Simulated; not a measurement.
CH$_{3}$AlS$_{2}$

Input

```
crystal:
  periodic: [false, false, false]
  atoms:
    - {symbol: Al, position_ang: [-0.602620, 1.131844, 0.133466]}
    - {symbol: C, position_ang: [0.851050, -1.664144, -0.097390]}
    - {symbol: S, position_ang: [2.359942, -1.782955, -0.345774]}
    - {symbol: S, position_ang: [-0.687992, -1.530358, 0.156046]}
    - {symbol: H, position_ang: [-0.061699, 1.293981, -1.354378]}
    - {symbol: H, position_ang: [-2.170436, 1.195046, 0.411339]}
    - {symbol: H, position_ang: [0.416859, 1.300945, 1.343715]}
basis:
  gaussian: {orbitals: def2-TZVPP}
hamiltonian: {xc: pbe0, dispersion: d4}
output: {orbitals: {seedname: orbitals}}
```

Launched as:

```sh
dft run in.yaml --threads 2 --pin off --events-out ev --progress --plain --max-ram 4352MiB
```

Geometry: PBE0-D4/def2-TZVP.

The calculation used RKS PBE0-D4/def2-TZVPP.

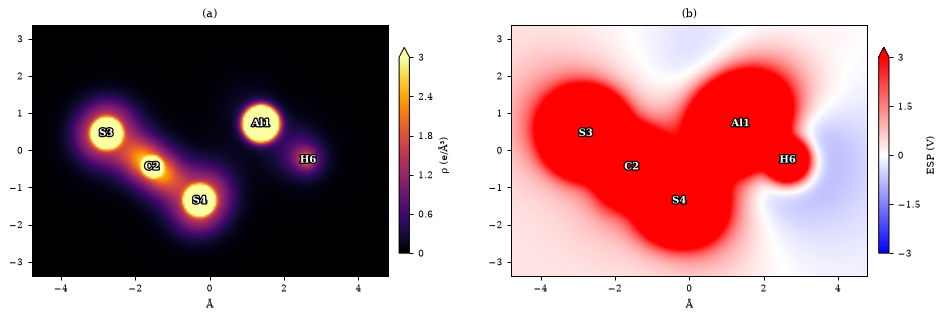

Figure 1. (a) total electron density; (b) molecular electrostatic potential on the plane of atoms Al1, S4 and C2.

Question: Read the bonding off the picture.

Answer:
- Atoms in the plane: Al, C, S and H.
- C–S (1.53 Å): ρ is about 1.9 e/Å³ halfway.
- Al–S (2.66 Å): ρ at the midpoint is about 0.25 e/Å³, with its minimum of 0.16 e/Å³ about 1.0 Å from Al.
- Al–H (1.59 Å): ρ at the midpoint is about 0.53 e/Å³.
- In this plane, outside the dense part of the molecule, the potential is most negative (−0.7 V) near H6.

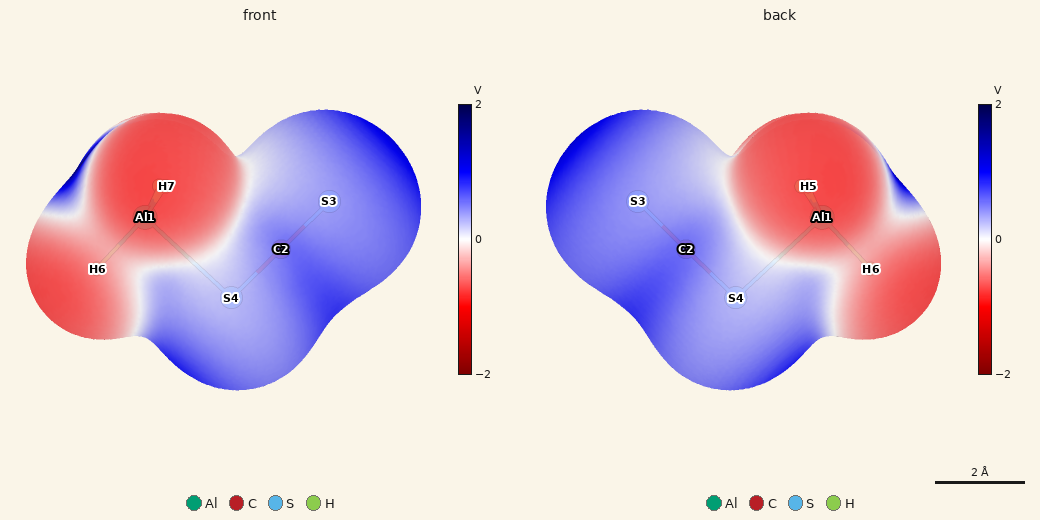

Figure 2. The molecular electrostatic potential painted on the density surface at 0.001 e/bohr³, seen from the front and from behind; red is negative and blue positive.

Question: Describe the electrostatic potential map.

Answer: The most negative region (about −0.7 V) lies over H5, H6 and H7, the most positive (about +1.5 V) over Al1.

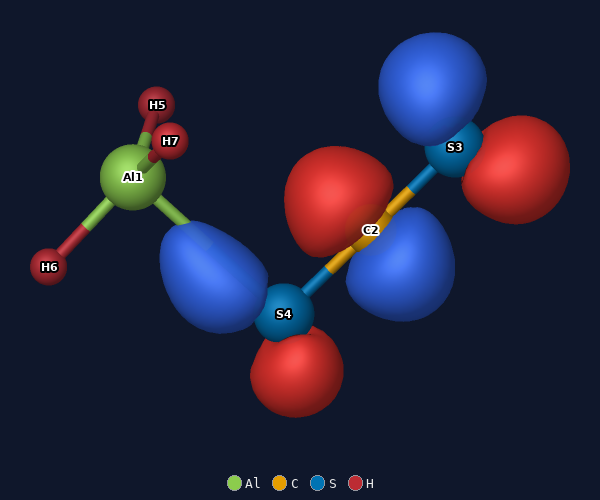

Figure 3. One frontier orbital at ±0.15 Å⁻³ᐟ² (red and blue are the two phases), seen at a tilt.

Question: Which orbital is it: HOMO or LUMO?

Answer: The LUMO, at −2.99 eV. By Hirshfeld shares it lies mainly on S3 (about 35 %), C2 (about 35 %) and S4 (about 25 %); π-antibonding (π*) across S3–C2.

Run time: the PBE0-D4/def2-TZVPP run behind this (7 atoms in its input) needed 1.2 s on 2 threads of AMD EPYC 9R45. The host was shared with other jobs. The program was a development build.
